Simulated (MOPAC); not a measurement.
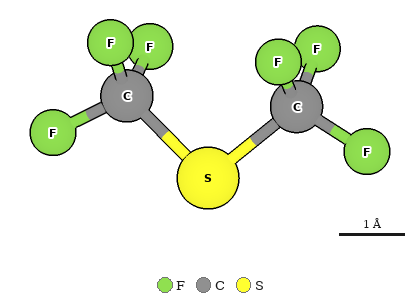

The structure (ball-and-stick view, seen at a tilt). Bond lengths as drawn: C–F 1.33 Å and C–S 1.85 Å.

C2F6S (charge +1): single-point calculation

The run: single-point calculation of C2F6S, charge +1, multiplicity 2. Method and program: PM6-ORG, unrestricted, dispersion built in (MOPAC 23.2.5).

The geometry was optimised with PM6-ORG.

Input file (mol.mop)
```
PM6-ORG DISP DOUBLET 1SCF CHARGE=1 UHF AUX(PRECISION=9) THREADS=1
C2F6S, PM6-ORG

F 1.486531 1 -0.742348 1 0.845268 1
C 1.209503 1 -0.559269 1 -0.442848 1
F 0.564365 1 -1.653964 1 -0.835164 1
F 2.367928 1 -0.542801 1 -1.089791 1
S 0.260962 1 0.993410 1 -0.764920 1
C -1.176952 1 0.694542 1 0.356319 1
F -1.793182 1 -0.459687 1 0.116367 1
F -2.084248 1 1.653279 1 0.220716 1
F -0.836638 1 0.664740 1 1.641561 1
```

Machine: 1 thread of Arm Neoverse V1, 24 GiB of memory available, shared host.

Launched with:
```bash
mopac mol.mop
```

Log
```
MOPAC v23.2.5
PM6-ORG CALCULATION RESULTS

 *  PM6-ORG    - The PM6-ORG Hamiltonian to be used
 *  DOUBLET    - SPIN STATE DEFINED AS A DOUBLET
 *  UHF        - UNRESTRICTED HARTREE-FOCK CALCULATION
 *
 *
 *
 *                 CHARGE ON SYSTEM = +1
 *
 *
 *
 *  1SCF       - DO 1 SCF AND THEN STOP
 *  THREADS=1  - MULTI-THREADING NOT USED
 *  AUX        - OUTPUT AUXILIARY INFORMATION
 *  DISP       - PRINT DISPERSION AND HYDROGEN BOND ENERGIES
PM6-ORG DISP DOUBLET 1SCF CHARGE=1 UHF AUX(PRECISION=9) THREADS=1
 C2F6S, PM6-ORG

   ATOM   CHEMICAL          X               Y               Z
  NUMBER   SYMBOL      (ANGSTROMS)     (ANGSTROMS)     (ANGSTROMS)

     1       F          1.48653100  *  -0.74234800  *   0.84526800  *
     2       C          1.20950300  *  -0.55926900  *  -0.44284800  *
     3       F          0.56436500  *  -1.65396400  *  -0.83516400  *
     4       F          2.36792800  *  -0.54280100  *  -1.08979100  *
     5       S          0.26096200  *   0.99341000  *  -0.76492000  *
     6       C         -1.17695200  *   0.69454200  *   0.35631900  *
     7       F         -1.79318200  *  -0.45968700  *   0.11636700  *
     8       F         -2.08424800  *   1.65327900  *   0.22071600  *
     9       F         -0.83663800  *   0.66474000  *   1.64156100  *

          CARTESIAN COORDINATES

    NO.       ATOM           X           Y           Z

     1         F          1.4865     -0.7423      0.8453
     2         C          1.2095     -0.5593     -0.4428
     3         F          0.5644     -1.6540     -0.8352
     4         F          2.3679     -0.5428     -1.0898
     5         S          0.2610      0.9934     -0.7649
     6         C         -1.1770      0.6945      0.3563
     7         F         -1.7932     -0.4597      0.1164
     8         F         -2.0842      1.6533      0.2207
     9         F         -0.8366      0.6647      1.6416

           Empirical Formula: C2 F6 S  =     9 atoms

      MOLECULAR POINT GROUP   :   C2

 DOUBLET STATE CALCULATION

          UHF CALCULATION, NO. OF ALPHA ELECTRONS =   28
                           NO. OF BETA  ELECTRONS =   27

 -------------------------------------------------------------------------------
 PM6-ORG DISP DOUBLET 1SCF CHARGE=1 UHF AUX(PRECISION=9) THREADS=1
 C2F6S, PM6-ORG

     1SCF WAS SPECIFIED, SO BFGS WAS NOT USED
     SCF FIELD WAS ACHIEVED

                              PM6-ORG CALCULATION

          FINAL HEAT OF FORMATION =        -62.21523 KCAL/MOL =    -260.30853 KJ/MOL

          TOTAL ENERGY            =     -73946.22014 KCAL/MOL = ELECTRONIC ENERGY + CORE-CORE REPULSION
          ENERGY OF ATOMS         =      73896.62226 KCAL/MOL
                              SUM =        -49.59788 KCAL/MOL
          DISPERSION ENERGY       =        -12.61735 KCAL/MOL
                              SUM =        -62.21523 KCAL/MOL = FINAL HEAT OF FORMATION

          TOTAL ENERGY            =      -3206.61160 EV
          ELECTRONIC ENERGY       =      -9882.42656 EV
          CORE-CORE REPULSION     =       6675.81496 EV
          COSMO AREA              =        140.43 SQUARE ANGSTROMS
          COSMO VOLUME            =        135.47 CUBIC ANGSTROMS

          IONIZATION POTENTIAL    =         17.453149 EV
          ALPHA SOMO LUMO (EV)    =        -17.453 -7.983
          BETA  SOMO LUMO (EV)    =        -17.907-10.331
          NO. OF ALPHA ELECTRONS  =         28
          NO. OF BETA  ELECTRONS  =         27
          MOLECULAR WEIGHT        =        170.0724         POINT GROUP:  C2

          MOLECULAR DIMENSIONS (Angstroms)

            Atom       Atom       Distance
            F     8    F     4     5.13440
            F     3    F     9     2.32697
            S     5    F     1     2.06564

          SCF CALCULATIONS        =          1

          WALL-CLOCK TIME         =      0.016 SECONDS
          COMPUTATION TIME        =      0.017 SECONDS

   ATOM   CHEMICAL          X               Y               Z
  NUMBER   SYMBOL      (ANGSTROMS)     (ANGSTROMS)     (ANGSTROMS)

     1       F          1.48653100  *  -0.74234800  *   0.84526800  *
     2       C          1.20950300  *  -0.55926900  *  -0.44284800  *
     3       F          0.56436500  *  -1.65396400  *  -0.83516400  *
     4       F          2.36792800  *  -0.54280100  *  -1.08979100  *
     5       S          0.26096200  *   0.99341000  *  -0.76492000  *
     6       C         -1.17695200  *   0.69454200  *   0.35631900  *
     7       F         -1.79318200  *  -0.45968700  *   0.11636700  *
     8       F         -2.08424800  *   1.65327900  *   0.22071600  *
     9       F         -0.83663800  *   0.66474000  *   1.64156100  *

                             CARTESIAN COORDINATES

   1    F        1.486531000    -0.742348000     0.845268000
   2    C        1.209503000    -0.559269000    -0.442848000
   3    F        0.564365000    -1.653964000    -0.835164000
   4    F        2.367928000    -0.542801000    -1.089791000
   5    S        0.260962000     0.993410000    -0.764920000
   6    C       -1.176952000     0.694542000     0.356319000
   7    F       -1.793182000    -0.459687000     0.116367000
   8    F       -2.084248000     1.653279000     0.220716000
   9    F       -0.836638000     0.664740000     1.641561000

           Empirical Formula: C2 F6 S  =     9 atoms

      MOLECULAR POINT GROUP   :   C2

          ALPHA EIGENVALUES
 -47.71788 -47.69042 -47.66240 -47.65466 -47.63252 -47.61639 -40.14786 -29.34817
 -28.20008 -25.26062 -25.13906 -25.02581 -24.73206 -24.31322 -23.01177 -21.14205
 -21.06726 -21.06307 -21.03619 -20.68426 -20.66843 -20.19819 -20.19204 -20.17049
 -20.15469 -18.98298 -18.27182 -17.45315  -7.98272  -7.93647  -5.70733  -5.67784
  -5.59840  -5.34430  -5.10183  -4.25246  -4.23583  -4.21853  -4.19718  -4.10126
  -3.77039

           BETA EIGENVALUES
 -47.67854 -47.64985 -47.61533 -47.59902 -47.58774 -47.56600 -36.59490 -29.34131
 -27.86499 -25.24324 -25.10808 -24.95665 -24.70965 -24.31935 -22.34749 -21.13723
 -21.07560 -21.06927 -21.04006 -20.68524 -20.66999 -20.19254 -20.18547 -20.15776
 -20.14787 -18.91435 -17.90654 -10.33136  -7.75952  -7.64771  -5.64699  -5.41180
  -5.28105  -5.07345  -5.01137  -4.23273  -4.21015  -4.18648  -4.16314  -4.03163
  -3.72097

              NET ATOMIC CHARGES AND DIPOLE CONTRIBUTIONS

  ATOM NO.   TYPE          CHARGE      No. of ELECS.   s-Pop       p-Pop       d-Pop
    1          F          -0.127733        7.1277     1.97975     5.14798
    2          C           0.433055        3.5669     1.12914     2.43781
    3          F          -0.125519        7.1255     1.97974     5.14578
    4          F          -0.118824        7.1188     1.97949     5.13934
    5          S           0.878135        5.1219     1.94025     3.11689     0.06473
    6          C           0.433005        3.5670     1.12915     2.43785
    7          F          -0.127974        7.1280     1.97975     5.14822
    8          F          -0.118766        7.1188     1.97949     5.13928
    9          F          -0.125379        7.1254     1.97975     5.14563
 DIPOLE           X         Y         Z       TOTAL
 POINT-CHG.     1.271     4.807    -3.746     6.226
 HYBRID        -0.128    -0.486     0.378     0.629
 SUM            1.143     4.322    -3.368     5.597

          ATOMIC ORBITAL ELECTRON POPULATIONS

     Atom    s        px        py        pz      x^2-y^2     xz        z^2       yz        xy
    1  F   1.97975   1.92236   1.93831   1.28731
    2  C   1.12914   0.81488   0.83095   0.79198
    3  F   1.97974   1.79985   1.44884   1.89709
    4  F   1.97949   1.39564   1.95583   1.78787
    5  S   1.94025   0.97596   1.08655   1.05438   0.01286   0.02052   0.00727   0.00667   0.01740
    6  C   1.12915   0.83367   0.79254   0.81164
    7  F   1.97975   1.79229   1.41801   1.93792
    8  F   1.97949   1.60270   1.58678   1.94979
    9  F   1.97975   1.91834   1.95517   1.27213

                    (SZ)    =    0.500000
                    (S**2)  =    0.754340

          ATOMIC ORBITAL SPIN POPULATIONS

    Atom   Total    s     px     py     pz   x^2-y^2  xz     z^2    yz     xy
         Atomic
    1  F  0.0101 -0.000 -0.000  0.001  0.010
    2  C -0.0244 -0.004 -0.005 -0.011 -0.004
    3  F  0.0124 -0.000  0.001  0.012 -0.000
    4  F -0.0025 -0.000 -0.002 -0.002  0.001
    5  S  1.0088  0.015  0.253  0.202  0.537 -0.000  0.001  0.000  0.001 -0.000
    6  C -0.0244 -0.004 -0.009 -0.003 -0.008
    7  F  0.0099 -0.000  0.002  0.009 -0.001
    8  F -0.0025 -0.000 -0.003  0.001 -0.001
    9  F  0.0126 -0.000 -0.001  0.000  0.014

 *                    *
 * JOB ENDED NORMALLY *
 *                    *

 TOTAL JOB TIME:             0.03 SECONDS

 == MOPAC DONE ==
```

Summary

```tsv
quantity	value
outcome	converged
total energy	−117.840803 hartree
dispersion energy	−0.020107 hartree
heat of formation	−62.22 kcal/mol
basis functions	41
⟨S²⟩	0.754
peak memory	0.072 GiB
```

Notes

MOPAC's energies along a path are heats of formation.
